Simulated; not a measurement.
# Calculations on BH4O2Cl

**1. Relaxation**

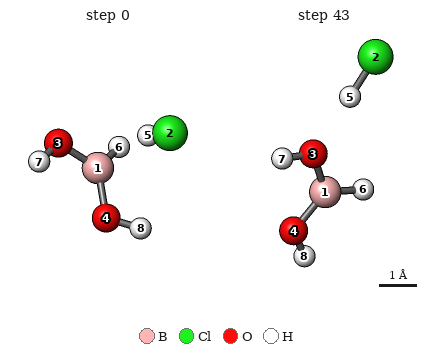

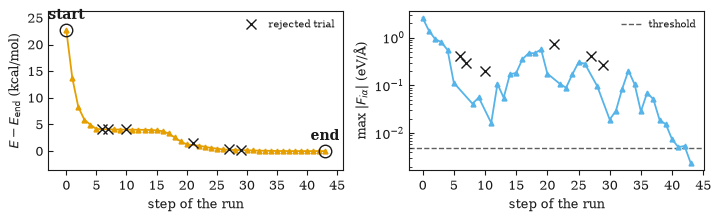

First and last geometry of a relaxation of BH4O2Cl (started from a transition state, displaced along its imaginary mode), with the history of the run. A ball-and-stick model, seen face on.

Computed with RKS PBE0-D4/def2-TZVP. (force threshold 0.005 eV/Å; at most 200 steps)

> Did the run converge, and what did it change?

It converged. Over 37 accepted moves (43 points after the start) the energy falls by 22.7 kcal/mol. Largest force component: 2.6 eV/Å at the start, 0.0024 eV/Å at the end. The line search rejected the trial steps at points 6, 7, 10, 21, 27, 29 of the run, counted from 0. The atom that moves furthest after the best rigid fit is Cl2 (2.08 Å). Largest moves by element: Cl 2.08 Å, H 1.89 Å, O 1.12 Å, B 0.72 Å. Near-neighbour distances that change, for instance: B1–Cl2 2.514 → 4.123 Å, B1–H5 1.624 → 2.891 Å, B1–O4 1.400 → 1.356 Å, B1–H6 1.167 → 1.195 Å. Bond angles that change, for instance: O3–B1–H6 114.6° → 118.1°, O3–B1–O4 121.9° → 118.4°. Among other motions, groups turn about B1–O4 by about 35°. The run took 96 s on 2 threads of Arm Neoverse V2, with other jobs on the host.

**2. Relaxation**

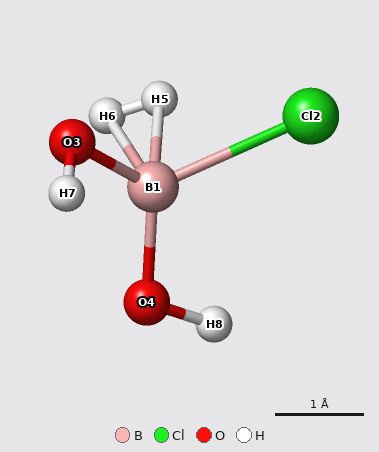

This is the input geometry for a relaxation of BH4O2Cl (started from a transition state, displaced along its imaginary mode). The picture is a ball-and-stick view, seen from a free direction.

These are results of RKS PBE0-D4/def2-TZVP, not measurements.

Input file:
```yaml
crystal:
  periodic: [false, false, false]
  atoms:
    - {symbol: B, position_ang: [0.043159, 0.132695, -0.066454]}
    - {symbol: Cl, position_ang: [1.458471, -0.035409, 1.298422]}
    - {symbol: O, position_ang: [0.375604, 0.381962, -1.385710]}
    - {symbol: O, position_ang: [-1.180165, 0.526127, 0.422096]}
    - {symbol: H, position_ang: [0.398802, -1.307233, 0.185486]}
    - {symbol: H, position_ang: [-0.075341, -1.421347, -0.222384]}
    - {symbol: H, position_ang: [0.204145, 1.307338, -1.598474]}
    - {symbol: H, position_ang: [-1.224676, 0.415867, 1.366916]}
basis:
  gaussian: {orbitals: def2-TZVP}
hamiltonian: {xc: pbe0, dispersion: d4}
relax: {f_tol: 0.005, max_steps: 200}
```

Launched with:
```bash
dft run in.yaml --threads 2 --pin off --events-out ev --progress --plain --max-ram 4352MiB
```

Where does the relaxation end?

After 28 accepted moves (33 points after the start) the energy has fallen by 1.786 eV. The largest force component goes from 5.3 to 0.0032 eV/Å. The line search rejected the trial steps at points 12, 14, 16, 25, 26 of the run, counted from 0. The forces were under the threshold at step 27 (counted from 0), but the run went on from there. The largest move after the best rigid fit is that of H5, 1.08 Å. By element the largest moves are H 1.08 Å, O 0.71 Å, B 0.69 Å, Cl 0.55 Å. Some distances before and after: B1–H6 1.566 → 3.235 Å, B1–H5 1.504 → 3.126 Å, Cl2–H5 1.995 → 3.403 Å, B1–Cl2 1.973 → 1.771 Å. Among the angles between lasting bonds that change: Cl2–B1–O4 114.6° → 120.9°, B1–O4–H8 111.2° → 113.5°, Cl2–B1–O3 120.2° → 118.0°. Among other motions, groups turn about B1–O3 by about 65°. The run took 80 s on 2 threads of Arm Neoverse V2, with other jobs on the host.

Step by step:

| step | E − E(0), eV | largest force component, eV/Å | note |
| --- | --- | --- | --- |
| 0 | 0.0000 | 5.2914 |  |
| 1 | -0.6844 | 1.3606 |  |
| 2 | -0.9581 | 1.2318 |  |
| 3 | -1.3382 | 1.3731 |  |
| 4 | -1.5700 | 1.5209 |  |
| 5 | -1.7035 | 0.5813 |  |
| 6 | -1.7660 | 0.3393 |  |
| 7 | -1.7712 | 0.4713 |  |
| 8 | -1.7832 | 0.0725 |  |
| 9 | -1.7840 | 0.0525 |  |
| 10 | -1.7847 | 0.0379 |  |
| 11 | -1.7850 | 0.0408 |  |
| 12 | -1.7850 | 0.1252 | rejected |
| 14 | -1.7848 | 0.2051 | rejected |
| 15 | -1.7855 | 0.0176 |  |
| 16 | -1.7855 | 0.1302 | rejected |
| 17 | -1.7856 | 0.0561 |  |
| 18 | -1.7858 | 0.0452 |  |
| 20 | -1.7859 | 0.0380 |  |
| 21 | -1.7860 | 0.0699 |  |
| 22 | -1.7860 | 0.0262 |  |
| 23 | -1.7861 | 0.0055 |  |
| 25 | -1.7858 | 0.1431 | rejected |
| 26 | -1.7861 | 0.0229 | rejected |
| 27 | -1.7861 | 0.0013 |  |
| 28 | -1.7861 | 0.0202 |  |
| 29 | -1.7861 | 0.0226 |  |
| 31 | -1.7862 | 0.0017 |  |
| 32 | -1.7862 | 0.0014 |  |
| 33 | -1.7862 | 0.0032 |  |

Final geometry:

```xyz
8

B     0.2358    0.7690    0.1341
Cl    1.4582    0.5066    1.3889
O     0.6608    0.9826   -1.1279
O    -1.0865    0.7597    0.4364
H     0.3966   -2.3407   -0.1420
H    -0.3282   -2.3843   -0.3160
H    -0.0712    1.1122   -1.7382
H    -1.2655    0.5949    1.3646
```

After the run, drawn alike:

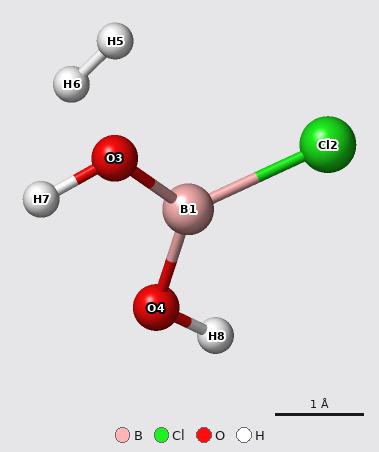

**3. Reaction**

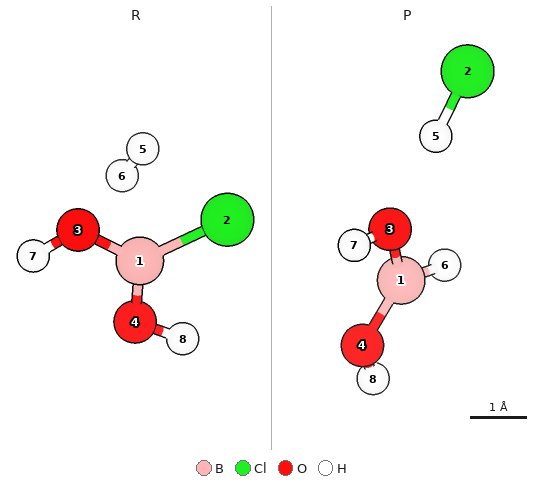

Reactant (R) and product (P) of one elementary step of BH$_{4}$O$_{2}$Cl. The picture is a ball-and-stick view, seen from a free direction.

Stationary points at PBE0-D4/def2-TZVP, single-point energies with CCSD(T)/CBS, PBE-QIDH, PBE0-D4 (def2-TZVPP where no basis is named). The energies are electronic, without zero-point or thermal terms, and both ends are the minima reached downhill from the saddle, with any fragments still in contact. CCSD(T)/CBS stands for a frozen-core estimate: MP2 correlation extrapolated from def2-TZVPP and def2-QZVPP, CCSD(T) minus MP2 from the smaller set.

Predict the saddle point between them and the barrier.

Answer. Counted by bonded pieces, R holds BH₂ClO₂ + H₂ and P holds BH₃O₂ + HCl. From R over the saddle to P, bonds form: B1–H6 (3.23 → 1.36 → 1.19 Å), Cl2–H5 (3.40 → 1.65 → 1.30 Å). Bonds break: B1–Cl2 (1.77 → 2.24 → 4.12 Å), H5–H6 (0.75 → 0.96 → 3.07 Å). The saddle has one imaginary mode, 860i cm⁻¹. With CCSD(T)/CBS the barrier is 2.08 eV from R and 1.63 eV from P, and P lies 0.44 eV above R.

```csv
level,barrier from R (eV),barrier from P (eV),P less R (eV)
CCSD(T)/CBS,2.08,1.63,0.44
PBE-QIDH,1.99,1.54,0.45
PBE0-D4,1.82,1.38,0.44
```

Against CCSD(T)/CBS, PBE-QIDH comes closest on the barrier from R (−0.09 eV) and PBE0-D4 misses most (−0.25 eV).

The saddle point in the same view, with dashed sticks for the bonds that form or break:

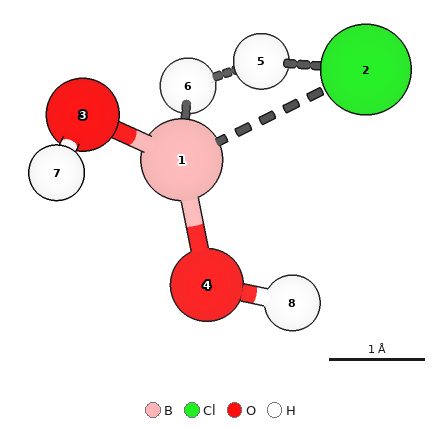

Limits of the set-up: the start holds two separate molecules, 3.1 Å apart at their closest, whose relative position is a soft coordinate.

**4. Path**

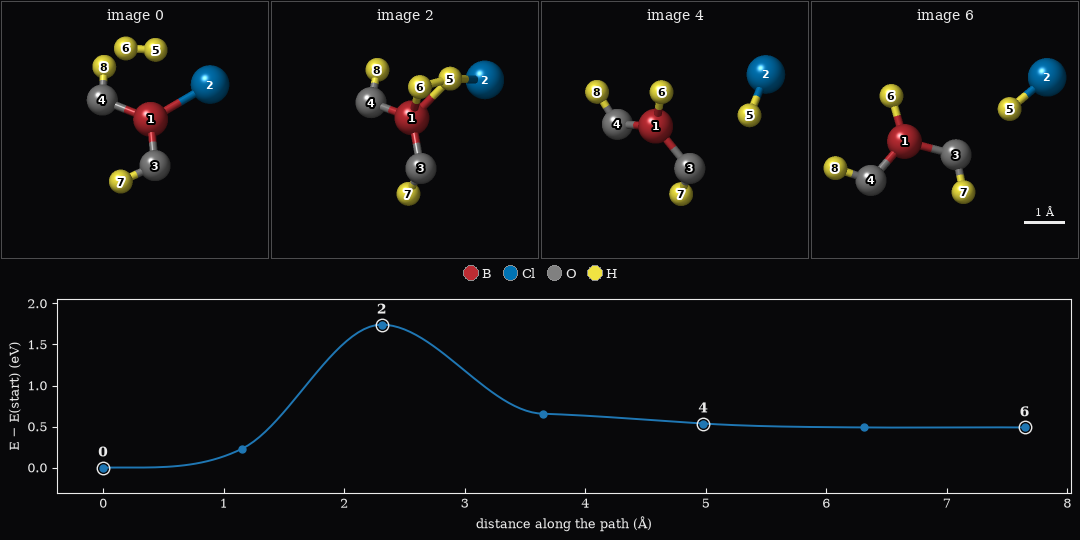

A search for the minimum-energy path of BH₄O₂Cl, made up of BH2O2Cl and H2 by the nudged elastic band. Images are numbered from 0 (start) to 6 (end). A ball-and-stick model, seen from a free direction.

These are results of RKS PBE0-D4/def2-SVP, not measurements. Set-up: 5 movable images; climbing image.

> What happens along the path, and what is the barrier?

Breaking: B1–Cl2 (1.77 → 2.23 at the top → 4.12 Å), H5–H6 (0.75 → 0.98 at the top → 3.07 Å). Forming: B1–H6 (3.23 → 1.36 at the top → 1.19 Å), Cl2–H5 (3.40 → 1.63 at the top → 1.30 Å). Forward barrier 1.74 eV, backward barrier 1.25 eV, with image 2 at the top; the reaction energy is +0.49 eV. The band converged in 22 iterations. The largest component of the band force went from 4.6 to 0.043 eV/Å. The climbing image converged on the top of the path. The largest force component is 0.51 eV/Å at the start and 0.28 eV/Å at the end; unless such forces sit on atoms held in place, that end is no minimum, and the barrier measured from it can be far off.

Limits of the set-up: the start holds two separate molecules, 3.1 Å apart at their closest, whose relative position is a soft coordinate.

The run took 2.7 min on 2 threads of Arm Neoverse V2, on a shared host.
